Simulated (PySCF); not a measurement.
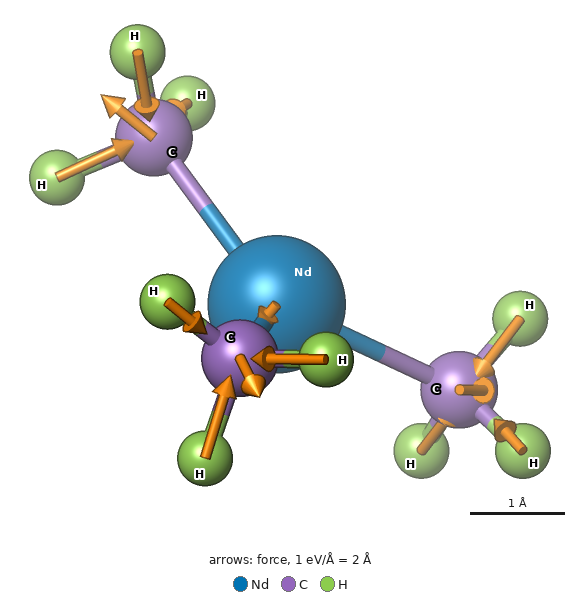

Starting geometry of C₃H₉Nd with the computed forces as orange arrows. A ball-and-stick model, seen from a free direction.

The start is a saddle point found before, displaced along its imaginary mode.

Method: RKS PBE, Nd lcecp-1-SVP with ECP49, C def2-SVP, H def2-SVP; non-relativistic Hamiltonian with scalar-relativistic core potentials; density fitting (PySCF). (symmetry kept (C3))

Question: Is this structure relaxed? If not, where do the atoms go?

Answer: It isn't relaxed: the largest force vector, on H atoms, is 0.48 eV/Å. The final displacements have little in common with the starting forces (cosine between the two patterns 0.24). The atom that moves furthest after the best rigid fit is the Nd atom (0.97 Å). Largest moves by element: Nd 0.97 Å, H 0.67 Å, C 0.27 Å. Among the contacts that change: C–Nd 2.455 → 2.421 Å, C–H 1.138 → 1.116 Å. Bond angles that change, for instance: C–Nd–C 119.7° → 103.3°, Nd–C–H 106.3° → 113.9°, Nd–C–H 115.4° → 110.4°. The energy falls by 6.59 kcal/mol in 22 geometry steps. Largest force component: 0.42 eV/Å at the start, 0.0028 eV/Å at the end.

Time and hardware: the PySCF run behind this (13 atoms in its input) needed 1.9 min on 2 threads of Arm Neoverse V2. The host was shared, so the time is rough.
